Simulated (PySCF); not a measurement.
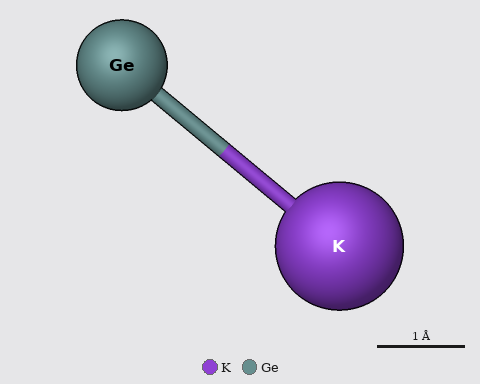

A diatomic species, drawn at its revPBE/3-21G (UKS) bond length. Charge 0, quartet. Singly occupied orbitals: π↑↑ σ↑. Program: PySCF 2.14.0; non-relativistic.

Give the equilibrium distance, the harmonic wavenumber and the dissociation energy to ground-configuration atoms with CCSD(T)/3-21G (UHF); CCSD/3-21G (UHF); HF/3-21G (UHF); LDA/3-21G (UKS); MP2/3-21G (UHF); PBE/3-21G (UKS); SCS-MP2/3-21G (UHF); r2SCAN/3-21G (UKS); revPBE/3-21G (UKS).

The species is GeK.

| level | r_e (Å) | ω_e (cm⁻¹) | D_e (eV) |
| --- | --- | --- | --- |
| CCSD(T)/3-21G (UHF) | 3.335 | 136 | 0.95 |
| CCSD/3-21G (UHF) | 3.333 | 136 | 0.95 |
| HF/3-21G (UHF) | 3.295 | 143 | 0.92 |
| LDA/3-21G (UKS) | 3.177 | 138 | 1.45 |
| MP2/3-21G (UHF) | 3.318 | 139 | 0.96 |
| PBE/3-21G (UKS) | 3.259 | 131 | 1.29 |
| SCS-MP2/3-21G (UHF) | 3.315 | 140 | 0.90 |
| r2SCAN/3-21G (UKS) | 3.255 | 140 | 1.48 |
| revPBE/3-21G (UKS) | 3.298 | 128 | 1.23 |
